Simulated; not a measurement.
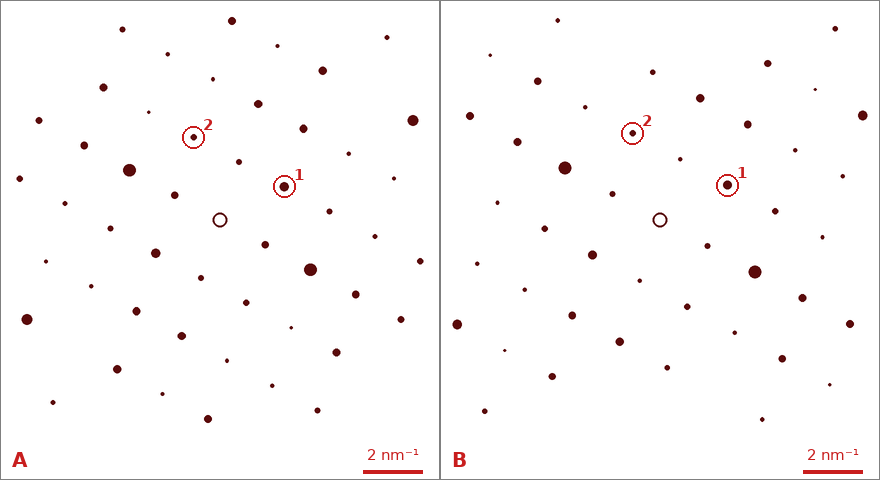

Kinematic electron diffraction patterns (120 kV, B = 0.5 Å², same scale) along [111] of the run's own cell, for the start and the end of one relaxation of S with the program, DFT LDA, scalar-relativistic, plane waves, PAW. k mesh 4×4×4. The start is a known structure type, and the relaxation ends in the nearest stationary point of its symmetry, not necessarily the ground state. Spot 1 is -1 1 0 and spot 2 is -1 -1 2 in both.

Start structure:

```yaml
crystal:
  lattice:
    - [0.00000, 6.43300, 12.24300]
    - [5.23230, 0.00000, 12.24300]
    - [5.23230, 6.43300, 0.00000]
  atoms:
    - { symbol: S, position: [0.07677, 0.27043, 0.26787] }
    - { symbol: S, position: [0.38493, 0.26787, 0.27043] }
    - { symbol: S, position: [0.26787, 0.38493, 0.07677] }
    - { symbol: S, position: [0.27043, 0.07677, 0.38493] }
    - { symbol: S, position: [0.17323, 0.97957, 0.98213] }
    - { symbol: S, position: [0.86507, 0.98213, 0.97957] }
    - { symbol: S, position: [0.98213, 0.86507, 0.17323] }
    - { symbol: S, position: [0.97957, 0.17323, 0.86507] }
    - { symbol: S, position: [0.31319, 0.44493, 0.39061] }
    - { symbol: S, position: [0.85127, 0.39061, 0.44493] }
    - { symbol: S, position: [0.39061, 0.85127, 0.31319] }
    - { symbol: S, position: [0.44493, 0.31319, 0.85127] }
    - { symbol: S, position: [0.93681, 0.80507, 0.85939] }
    - { symbol: S, position: [0.39873, 0.85939, 0.80507] }
    - { symbol: S, position: [0.85939, 0.39873, 0.93681] }
    - { symbol: S, position: [0.80507, 0.93681, 0.39873] }
    - { symbol: S, position: [0.51542, 0.38694, 0.29502] }
    - { symbol: S, position: [0.80262, 0.29502, 0.38694] }
    - { symbol: S, position: [0.29502, 0.80262, 0.51542] }
    - { symbol: S, position: [0.38694, 0.51542, 0.80262] }
    - { symbol: S, position: [0.73458, 0.86306, 0.95498] }
    - { symbol: S, position: [0.44738, 0.95498, 0.86306] }
    - { symbol: S, position: [0.95498, 0.44738, 0.73458] }
    - { symbol: S, position: [0.86306, 0.73458, 0.44738] }
    - { symbol: S, position: [0.44803, 0.56091, 0.11719] }
    - { symbol: S, position: [0.87387, 0.11719, 0.56091] }
    - { symbol: S, position: [0.11719, 0.87387, 0.44803] }
    - { symbol: S, position: [0.56091, 0.44803, 0.87387] }
    - { symbol: S, position: [0.80197, 0.68909, 0.13281] }
    - { symbol: S, position: [0.37613, 0.13281, 0.68909] }
    - { symbol: S, position: [0.13281, 0.37613, 0.80197] }
    - { symbol: S, position: [0.68909, 0.80197, 0.37613] }
```

### Which pattern belongs to the start structure, and which to the relaxed one?

A is the start: its cell gives d(1) = 4.059 Å, d(2) = 3.383 Å and an angle of 80.2°. B is the relaxed structure, with d(1) = 3.866 Å (-4.8 %), d(2) = 3.230 Å (-4.5 %) and 80.2°.

### Name reflections whose intensity changes strongly on relaxation.

0 1 -1 goes from 9.5 to 3.4 % of the strongest spot.

### Summarise the relaxation behind the change.

The volume changed by -12.9 % to 22.44 Å³ an atom; with the mean shift removed, the atoms moved by up to 0.16 Å relative to the cell; the space group stayed Fddd (No. 70); the free energy fell by 18 meV an atom. Relaxed cell: a = 13.262 Å, b = 12.776 Å, c = 7.896 Å, α = 75.74°, β = 69.02°, γ = 35.24°.
